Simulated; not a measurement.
# The band structure of In₂Se₂ monolayer

In₂Se₂ monolayer; a = 3.950 Å in the plane. The plot shows bands calculated with the PBEsol functional (a plane-wave cutoff of 420 eV and 12 × 12 × 1 k-points). Zero is the top of the valence band.

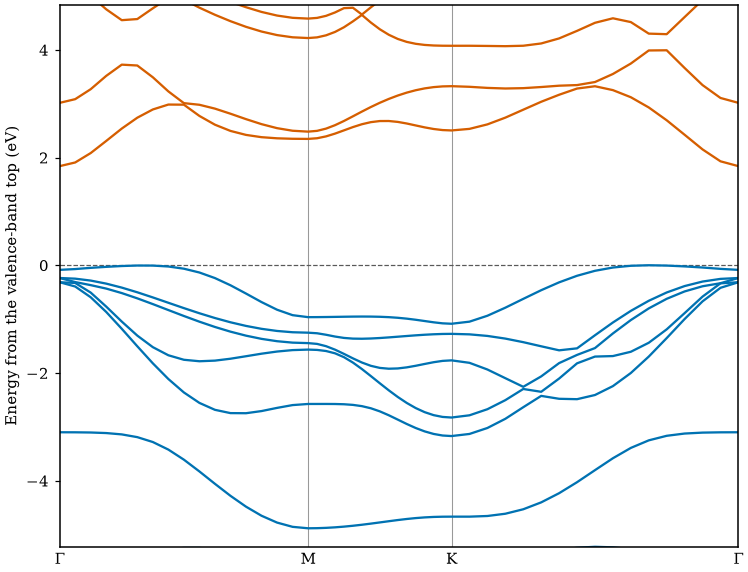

On the lines shown, the highest filled state is between Γ and K (about 31 % of the way from Γ), the lowest empty one at Γ. The gap between them is 1.84 eV and indirect; the smallest vertical gap is 1.93 eV, at Γ. Another maximum, between Γ and M (about 31 % of the way from Γ), lies only 5 meV lower. The top valence bands (6 of them) reach down to −4.9 eV. Gaps from PBEsol tend to fall short of measured ones, often by a third or more. Spin–orbit coupling is left out.

| point | highest filled (eV) | lowest empty (eV) | difference (eV) |
| --- | --- | --- | --- |
| Γ | −0.09 | 1.84 | 1.93 |
| M | −0.96 | 2.35 | 3.31 |
| K | −1.09 | 2.50 | 3.59 |

Run time: 17 s on 4 threads of Arm Neoverse V2, shared host (SCF, bands and DOS, PBEsol-D3(BJ), InSe, 4 atoms, k-mesh 12×12×1, cutoff 420 eV).
